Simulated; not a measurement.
# OP: test of scalar relativity from a Python script

The task is a test of scalar relativity, for OP.

All numbers are computed with the Python package of the program. The levels of theory stand in the script.

**1. The system**

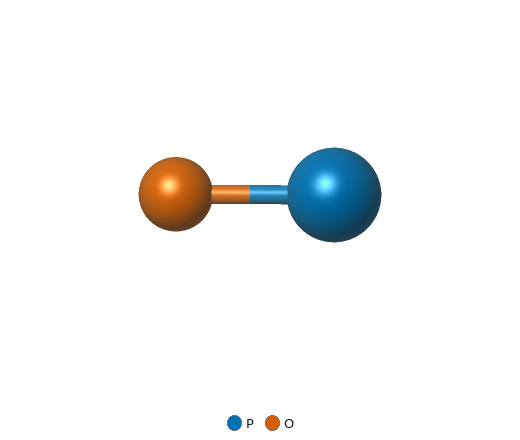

The starting structure, viewed from a chosen angle; phosphorus blue, oxygen orange.

The script holds or builds the structure itself.

**2. Script**

Contents of x2c.py:

```python
"""Scalar relativity in OP."""

import dft as az
from ase import Atoms
import numpy as np


def main() -> None:
    atoms = Atoms(["P", "O"], positions=[
        [0.0, 0.0, 0.0],
        [0.0, 0.0, 1.665],
    ])
    geometry = az.Crystal.molecule_from_ase(atoms)

    calc = (
        geometry.calculation()
        .functional("pbe0")
        .spin("collinear", total=1)
        .accuracy("medium")
        .forces()
    )
    # a set contracted for a scalar-relativistic Hamiltonian goes with the relativistic run
    sets = {"none": "cc-pVTZ", "scalar": "cc-pVTZ-DK"}
    found = {kind: calc.basis(gaussian=basis).pseudopotentials(relativity=kind).run(threads=1, pin="off").report for kind, basis in sets.items()}
    for kind, each in found.items():
        dipole = 4.803205 * np.linalg.norm(each["charge_distribution"]["dipole_moment_e_ang"])
        print(f"{kind:7s} E = {each['free_energy_ev']:.4f} eV  dipole {dipole:.3f} D  largest force component {np.abs(each['forces_ev_ang']).max():.4f} eV/A")
    print(f"relativity lowers the total energy by {found['none']['free_energy_ev'] - found['scalar']['free_energy_ev']:.3f} eV")


if __name__ == "__main__":
    main()
```

**3. What the engine is handed**

The engine receives this input (first run):

```yaml
crystal:
  periodic: [false, false, false]
  atoms:
    - { symbol: P, position_ang: [0.0, 0.0, 0.0] }
    - { symbol: O, position_ang: [0.0, 0.0, 1.665] }
accuracy: medium
basis:
  gaussian:
    orbitals: cc-pVTZ
hamiltonian:
  xc: pbe0
  pseudopotentials:
    relativity: none
magnetization:
  spin_polarized: true
  initial_magnetization: 1.0
output:
  forces: true
```

**4. Running it**

Launch:

```console
$ python x2c.py
```

The program printed:

```text
none    E = -11329.2462 eV  dipole 2.576 D  largest force component 6.9783 eV/A
scalar  E = -11353.0478 eV  dipole 2.585 D  largest force component 6.9599 eV/A
relativity lowers the total energy by 23.802 eV
```

Wall time 4.2 s (1 thread of Arm Neoverse V2, shared host); peak memory 0.18 GiB.

**5. Inputs of later runs**

The engine's inputs for the other runs:

Run 2, against run 1:

```diff
@@ -9 +9 @@
-    orbitals: cc-pVTZ
+    orbitals: cc-pVTZ-DK
@@ -13 +13 @@
-    relativity: none
+    relativity: scalar
```

**6. The engine's runs**

From the records of these 2 runs:

```tsv
run	basis	relativity	energy (eV)	<S²>	SCF cycles	CPU time (s)
1	cc-pVTZ	none	-11329.2462	0.76	27	1.9
2	cc-pVTZ-DK	scalar	-11353.0478	0.76	27	1.9
```

**7. Summary of results**

| quantity | value |
| --- | --- |
| relativistic lowering of the total energy | 23.802 eV |
| runs compared | 2 |

What this shows: The total moves by -23.8 eV, nearly all in the cores, and the dipole stays at 2.58 D. The geometry is a force-field or estimated start, not a minimum of this method. The basis set changes with the Hamiltonian (a set recontracted for scalar relativity), and most of the change in the total lies in the cores. The run takes the species as open-shell (spin multiplicity 2), which needn't be its ground state. The spin state was assumed, and another may lie lower.
